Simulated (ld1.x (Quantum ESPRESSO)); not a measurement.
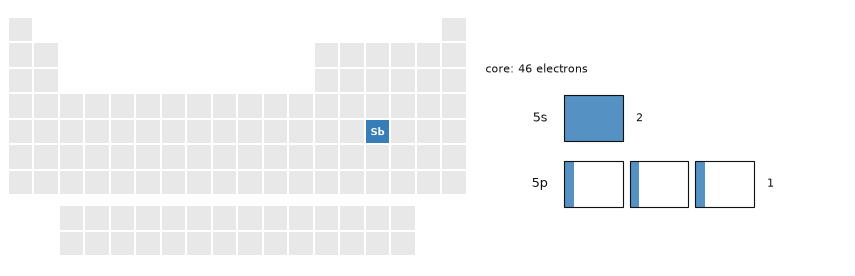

Fig. 1: Left, the place of antimony in the periodic table; right, the valence shells of the reference configuration: a box for each of the 2l + 1 orbitals, shaded by the share of the shell that is filled, with the electron count at the right.

Pseudopotential generation: Sb (part 1 of 2)

Antimony (Sb, Z = 51), core [Kr] 4d10, reference valence 5s2 5p1 (an ion of charge +2), valence charge 5. Computed at this level: TM potential, PBEsol, scalar-relativistic, made with ld1.x (Quantum ESPRESSO) 7.5.

## Input
```
 &input
   title='Sb', zed=51., rel=1, dft='PBESOL', iswitch=3,
   config='[Kr] 4d10 5s2 5p1 5d-2',
   nld=3, rlderiv=2.30, eminld=-4.0, emaxld=5.0, deld=0.02
 /
 &inputp
   pseudotype=2, tm=.true., lloc=2,
   nlcc=.true., new_core_ps=.true.,
   file_pseudopw='Sb.UPF', file_wfcaegen='ae.wfc', file_wfcncgen='nc.wfc', file_beta='beta', file_chi='chi'
 /
3
5S  1  0   2.00   0.00  1.35  1.35  0.0
5P  2  1   1.00   0.00  2.10  2.10  0.0
5D  3  2  -2.00   0.30  1.95  1.95  0.0
 &test
   configts(1)='5s2 5p1'
 /
```

## Input of the test run
```
 &input
   title='Sb', zed=51., rel=1, dft='PBESOL', iswitch=2,
   config='[Kr] 4d10 5s2 5p1 5d-2'
 /
 &test
   file_pseudo='Sb.UPF', nconf=8,
   configts(1)='5s2 5p1',
   configts(2)='5s2 5p3',
   configts(3)='5s2 5p2',
   configts(4)='5s2 5p0',
   configts(5)='5s2 5p3.3',
   configts(6)='5s2 5p2.5',
   configts(7)='5s0 5p5',
   configts(8)='5s1 5p0'
 /
```

Command:
```bash
ld1.x < Sb.in > Sb.out
```

## The program's output
```
     Program LD1 v.7.5
     --------------------------- All-electron run ----------------------------

     Sb
     scalar relativistic calculation

     atomic number is 51.00
     dft =PBESOL   lsd =0 sic =0 latt =0  beta=0.20 tr2=1.0E-14
     Exchange-correlation= PBESOL
                           (   1   4  10   8   0   0   0)
     mesh =1243 r(mesh) =  98.80758 a.u. xmin = -7.00 dx = 0.01250
     1 Ry =  13.60569312 eV, c = 137.03599908

     n l     nl                  e(Ry)          e(Ha)          e(eV)
     1 0     1S 1( 2.00)     -2227.6626     -1113.8313    -30308.8932
     2 0     2S 1( 2.00)      -340.1618      -170.0809     -4628.1377
     2 1     2P 1( 6.00)      -305.5696      -152.7848     -4157.4858
     3 0     3S 1( 2.00)       -67.7676       -33.8838      -922.0246
     3 1     3P 1( 6.00)       -56.4930       -28.2465      -768.6263
     4 0     4S 1( 2.00)       -12.2815        -6.1408      -167.0989
     4 1     4P 1( 6.00)        -8.8271        -4.4135      -120.0987
     3 2     3D 1(10.00)       -39.2769       -19.6384      -534.3893
     4 2     4D 1(10.00)        -3.8098        -1.9049       -51.8349
     5 0     5S 1( 2.00)        -2.1686        -1.0843       -29.5057
     5 1     5P 1( 1.00)        -1.4793        -0.7396       -20.1268

     final scf error:  4.9E-15 reached in  23 iterations

     Etot =  -12955.469481 Ry,   -6477.734741 Ha, -176268.142026 eV

     Ekin =   13549.410382 Ry,    6774.705191 Ha,  184349.119660 eV
     Encl =  -31274.076128 Ry,  -15637.038064 Ha, -425505.482498 eV
     Eh   =    5102.687770 Ry,    2551.343885 Ha,   69425.603904 eV
     Exc  =    -333.491506 Ry,    -166.745753 Ha,   -4537.383092 eV

     normalization and overlap integrals

     s(1S/1S) =  1.000000  <r> =   0.0284  <r2> =    0.0011  r(max) =   0.0184
     s(2S/2S) =  1.000000  <r> =   0.1227  <r2> =    0.0177  r(max) =   0.1034
     s(2P/2P) =  1.000000  <r> =   0.1071  <r2> =    0.0140  r(max) =   0.0826
     s(3S/3S) =  1.000000  <r> =   0.3307  <r2> =    0.1251  r(max) =   0.2991
     s(3P/3P) =  1.000000  <r> =   0.3289  <r2> =    0.1255  r(max) =   0.2918
     s(4S/4S) =  1.000000  <r> =   0.7907  <r2> =    0.7071  r(max) =   0.7266
     s(4P/4P) =  1.000000  <r> =   0.8521  <r2> =    0.8289  r(max) =   0.7639
     s(3D/3D) =  1.000000  <r> =   0.3055  <r2> =    0.1107  r(max) =   0.2449
     s(4D/4D) =  1.000000  <r> =   1.0256  <r2> =    1.2399  r(max) =   0.8442
     s(5S/5S) =  1.000000  <r> =   2.0840  <r2> =    4.8856  r(max) =   1.8325
     s(5P/5P) =  1.000000  <r> =   2.4859  <r2> =    6.9841  r(max) =   2.1558

     ------------------------ End of All-electron run ------------------------

     --------------------- Generating NC pseudopotential ---------------------

      Generating local pot.: lloc=2, matching radius rcloc =   1.9500

      Computing core charge for nlcc:

       r > 1.64 : true rho core
      Core charge pseudized with two Bessel functions
      Integrated core pseudo-charge :  13.95

      Wfc   5S  rcut= 1.341  Using Troullier-Martins method

      Wfc   5P  rcut= 2.103  Using Troullier-Martins method

     ------------------- End of pseudopotential generation -------------------

     --------------------------- All-electron run ----------------------------

     Sb
     scalar relativistic calculation

     atomic number is 51.00
     dft =PBESOL   lsd =0 sic =0 latt =0  beta=0.20 tr2=1.0E-14
     Exchange-correlation= PBESOL
                           (   1   4  10   8   0   0   0)
     mesh =1243 r(mesh) =  98.80758 a.u. xmin = -7.00 dx = 0.01250
     1 Ry =  13.60569312 eV, c = 137.03599908

     n l     nl                  e(Ry)          e(Ha)          e(eV)
     1 0     1S 1( 2.00)     -2227.6626     -1113.8313    -30308.8932
     2 0     2S 1( 2.00)      -340.1618      -170.0809     -4628.1377
     2 1     2P 1( 6.00)      -305.5696      -152.7848     -4157.4858
     3 0     3S 1( 2.00)       -67.7676       -33.8838      -922.0246
     3 1     3P 1( 6.00)       -56.4930       -28.2465      -768.6263
     4 0     4S 1( 2.00)       -12.2815        -6.1408      -167.0989
     4 1     4P 1( 6.00)        -8.8271        -4.4135      -120.0987
     3 2     3D 1(10.00)       -39.2769       -19.6384      -534.3893
     4 2     4D 1(10.00)        -3.8098        -1.9049       -51.8349
     5 0     5S 1( 2.00)        -2.1686        -1.0843       -29.5057
     5 1     5P 1( 1.00)        -1.4793        -0.7396       -20.1268

     final scf error:  4.9E-15 reached in  23 iterations

     Etot =  -12955.469481 Ry,   -6477.734741 Ha, -176268.142026 eV

     Ekin =   13549.410382 Ry,    6774.705191 Ha,  184349.119660 eV
     Encl =  -31274.076128 Ry,  -15637.038064 Ha, -425505.482498 eV
     Eh   =    5102.687770 Ry,    2551.343885 Ha,   69425.603904 eV
     Exc  =    -333.491506 Ry,    -166.745753 Ha,   -4537.383092 eV

     normalization and overlap integrals

     s(1S/1S) =  1.000000  <r> =   0.0284  <r2> =    0.0011  r(max) =   0.0184
     s(2S/2S) =  1.000000  <r> =   0.1227  <r2> =    0.0177  r(max) =   0.1034
     s(2P/2P) =  1.000000  <r> =   0.1071  <r2> =    0.0140  r(max) =   0.0826
     s(3S/3S) =  1.000000  <r> =   0.3307  <r2> =    0.1251  r(max) =   0.2991
     s(3P/3P) =  1.000000  <r> =   0.3289  <r2> =    0.1255  r(max) =   0.2918
     s(4S/4S) =  1.000000  <r> =   0.7907  <r2> =    0.7071  r(max) =   0.7266
     s(4P/4P) =  1.000000  <r> =   0.8521  <r2> =    0.8289  r(max) =   0.7639
     s(3D/3D) =  1.000000  <r> =   0.3055  <r2> =    0.1107  r(max) =   0.2449
     s(4D/4D) =  1.000000  <r> =   1.0256  <r2> =    1.2399  r(max) =   0.8442
     s(5S/5S) =  1.000000  <r> =   2.0840  <r2> =    4.8856  r(max) =   1.8325
     s(5P/5P) =  1.000000  <r> =   2.4859  <r2> =    6.9841  r(max) =   2.1558

     ------------------------ End of All-electron run ------------------------

     Computing logarithmic derivative in   2.30930
     Computing logarithmic derivative in   2.30930
     Computing the partial wave expansion
     R is outside the sphere for l=    0 j= 0.00
     R is outside the sphere for l=    1 j= 0.00
       no projector for channel:   2

     ---------------------- Testing the pseudopotential ----------------------

     Sb
     scalar relativistic calculation

     atomic number is 51.00   valence charge is  5.00
     dft =PBESOL   lsd =0 sic =0 latt =0  beta=0.20 tr2=1.0E-14
     mesh =1243 r(mesh) =  98.80758 xmin = -7.00 dx = 0.01250

     n l     nl             e AE (Ry)        e PS (Ry)    De AE-PS (Ry)
     1 0     5S   1( 2.00)       -2.16863       -2.16860       -0.00002
     2 1     5P   1( 1.00)       -1.47929       -1.47929        0.00000

     eps = 3.3E-15  iter =  6

     Etot =  -12955.469481 Ry,   -6477.734741 Ha, -176268.142026 eV
     Etotps =   -32.532866 Ry,     -16.266433 Ha,    -442.632189 eV

     Ekin =       3.410817 Ry,       1.705408 Ha,      46.406524 eV
     Encl =     -12.531506 Ry,      -6.265753 Ha,    -170.499821 eV
     Ehrt =       3.650974 Ry,       1.825487 Ha,      49.674026 eV
     Ecxc =     -25.720231 Ry,     -12.860115 Ha,    -349.941570 eV
     (Ecc =     -23.336320 Ry,     -11.668160 Ha,    -317.506803 eV)
     Epseu=      -1.342919 Ry,      -0.671460 Ha,     -18.271348 eV

     ---------------------- End of pseudopotential test ----------------------
```

## Output of the test run (extracts)
```
     ---------------------- Testing the pseudopotential ----------------------

     Sb
     scalar relativistic calculation

     atomic number is 51.00   valence charge is  5.00
     dft =PBESOL   lsd =0 sic =0 latt =0  beta=0.20 tr2=1.0E-14
     mesh =1243 r(mesh) =  98.80758 xmin = -7.00 dx = 0.01250

     n l     nl             e AE (Ry)        e PS (Ry)    De AE-PS (Ry)
     1 0     5S   1( 2.00)       -2.16863       -2.16860       -0.00002
     2 1     5P   1( 1.00)       -1.47929       -1.47929        0.00000

     eps = 9.9E-15  iter =  4

     Etot =  -12955.469481 Ry,   -6477.734741 Ha, -176268.142026 eV
     Etotps =   -32.532866 Ry,     -16.266433 Ha,    -442.632196 eV

     Ekin =       3.410816 Ry,       1.705408 Ha,      46.406517 eV
     Encl =     -12.531506 Ry,      -6.265753 Ha,    -170.499822 eV
     Ehrt =       3.650974 Ry,       1.825487 Ha,      49.674025 eV
     Ecxc =     -25.720231 Ry,     -12.860115 Ha,    -349.941569 eV
     (Ecc =     -23.336320 Ry,     -11.668160 Ha,    -317.506803 eV)
     Epseu=      -1.342919 Ry,      -0.671460 Ha,     -18.271348 eV

     ---------------------- End of pseudopotential test ----------------------

     ---------------------- Testing the pseudopotential ----------------------

     Sb
     scalar relativistic calculation

     atomic number is 51.00   valence charge is  5.00
     dft =PBESOL   lsd =0 sic =0 latt =0  beta=0.20 tr2=1.0E-14
     mesh =1243 r(mesh) =  98.80758 xmin = -7.00 dx = 0.01250

     n l     nl             e AE (Ry)        e PS (Ry)    De AE-PS (Ry)
     1 0     5S   1( 2.00)       -0.94636       -0.94286       -0.00351
     2 1     5P   1( 3.00)       -0.35604       -0.35464       -0.00139

     eps = 7.0E-15  iter = 14

     Etot =  -12957.259598 Ry,   -6478.629799 Ha, -176292.497799 eV
     Etotps =   -34.320460 Ry,     -17.160230 Ha,    -466.953644 eV
     dEtot_ae =      -1.790116 Ry
     dEtot_ps =      -1.787593 Ry,   Delta E=      -0.002523 Ry

     Ekin =       4.211390 Ry,       2.105695 Ha,      57.298886 eV
     Encl =     -18.699688 Ry,      -9.349844 Ha,    -254.422218 eV
     Ehrt =       8.583178 Ry,       4.291589 Ha,     116.780080 eV
     Ecxc =     -26.745006 Ry,     -13.372503 Ha,    -363.884343 eV
     (Ecc =     -23.336320 Ry,     -11.668160 Ha,    -317.506803 eV)
     Epseu=      -1.670334 Ry,      -0.835167 Ha,     -22.726048 eV

     ---------------------- End of pseudopotential test ----------------------

     ---------------------- Testing the pseudopotential ----------------------

     Sb
     scalar relativistic calculation

     atomic number is 51.00   valence charge is  5.00
     dft =PBESOL   lsd =0 sic =0 latt =0  beta=0.20 tr2=1.0E-14
     mesh =1243 r(mesh) =  98.80758 xmin = -7.00 dx = 0.01250

     n l     nl             e AE (Ry)        e PS (Ry)    De AE-PS (Ry)
     1 0     5S   1( 2.00)       -1.52208       -1.51874       -0.00334
     2 1     5P   1( 2.00)       -0.88420       -0.88233       -0.00187

     eps = 8.6E-15  iter = 11

     Etot =  -12956.646314 Ry,   -6478.323157 Ha, -176284.153656 eV
     Etotps =   -33.708790 Ry,     -16.854395 Ha,    -458.631451 eV
     dEtot_ae =      -1.176833 Ry
     dEtot_ps =      -1.175923 Ry,   Delta E=      -0.000910 Ry

     Ekin =       3.917299 Ry,       1.958650 Ha,      53.297573 eV
     Encl =     -15.770365 Ry,      -7.885182 Ha,    -214.566741 eV
     Ehrt =       5.983867 Ry,       2.991934 Ha,      81.414663 eV
     Ecxc =     -26.274023 Ry,     -13.137011 Ha,    -357.476293 eV
     (Ecc =     -23.336320 Ry,     -11.668160 Ha,    -317.506803 eV)
     Epseu=      -1.565569 Ry,      -0.782785 Ha,     -21.300653 eV

     ---------------------- End of pseudopotential test ----------------------

     ---------------------- Testing the pseudopotential ----------------------

     Sb
     scalar relativistic calculation

     atomic number is 51.00   valence charge is  5.00
     dft =PBESOL   lsd =0 sic =0 latt =0  beta=0.20 tr2=1.0E-14
     mesh =1243 r(mesh) =  98.80758 xmin = -7.00 dx = 0.01250

     n l     nl             e AE (Ry)        e PS (Ry)    De AE-PS (Ry)
     1 0     5S   1( 2.00)       -2.86490       -2.87315        0.00825  !
     2 1     5P   1( 0.00)       -2.12153       -2.12773        0.00620  !

     eps = 1.0E-15  iter =  7

     Etot =  -12953.672829 Ry,   -6476.836415 Ha, -176243.697332 eV
     Etotps =   -30.733111 Ry,     -15.366556 Ha,    -418.145280 eV
     dEtot_ae =       1.796652 Ry
     dEtot_ps =       1.799755 Ry,   Delta E=      -0.003103 Ry

     Ekin =       2.687279 Ry,       1.343640 Ha,      36.562297 eV
     Encl =      -9.125422 Ry,      -4.562711 Ha,    -124.157694 eV
     Ehrt =       1.789324 Ry,       0.894662 Ha,      24.344995 eV
     Ecxc =     -25.112673 Ry,     -12.556336 Ha,    -341.675319 eV
     (Ecc =     -23.336320 Ry,     -11.668160 Ha,    -317.506803 eV)
     Epseu=      -0.971620 Ry,      -0.485810 Ha,     -13.219560 eV

     ---------------------- End of pseudopotential test ----------------------

     ---------------------- Testing the pseudopotential ----------------------

     Sb
     scalar relativistic calculation

     atomic number is 51.00   valence charge is  5.00
     dft =PBESOL   lsd =0 sic =0 latt =0  beta=0.20 tr2=1.0E-14
     mesh =1243 r(mesh) =  98.80758 xmin = -7.00 dx = 0.01250

     n l     nl             e AE (Ry)        e PS (Ry)    De AE-PS (Ry)
     1 0     5S   1( 2.00)       -0.79277       -0.78960       -0.00317
     2 1     5P   1( 3.30)       -0.21537       -0.21436       -0.00102

     eps = 7.0E-15  iter = 13

     Etot =  -12957.345042 Ry,   -6478.672521 Ha, -176293.660329 eV
     Etotps =   -34.405560 Ry,     -17.202780 Ha,    -468.111489 eV
     dEtot_ae =      -1.875561 Ry
     dEtot_ps =      -1.872693 Ry,   Delta E=      -0.002867 Ry

     Ekin =       4.258403 Ry,       2.129201 Ha,      57.938519 eV
     Encl =     -19.484786 Ry,      -9.742393 Ha,    -265.104022 eV
     Ehrt =       9.367530 Ry,       4.683765 Ha,     127.451740 eV
     Ecxc =     -26.863568 Ry,     -13.431784 Ha,    -365.497467 eV
     (Ecc =     -23.336320 Ry,     -11.668160 Ha,    -317.506803 eV)
     Epseu=      -1.683138 Ry,      -0.841569 Ha,     -22.900259 eV

     ---------------------- End of pseudopotential test ----------------------
```

(Continued in part 2.) Outcome of the run: generated, with a ghost state.

The run behind this took 1.7 s of wall time on one thread (processor not recorded).
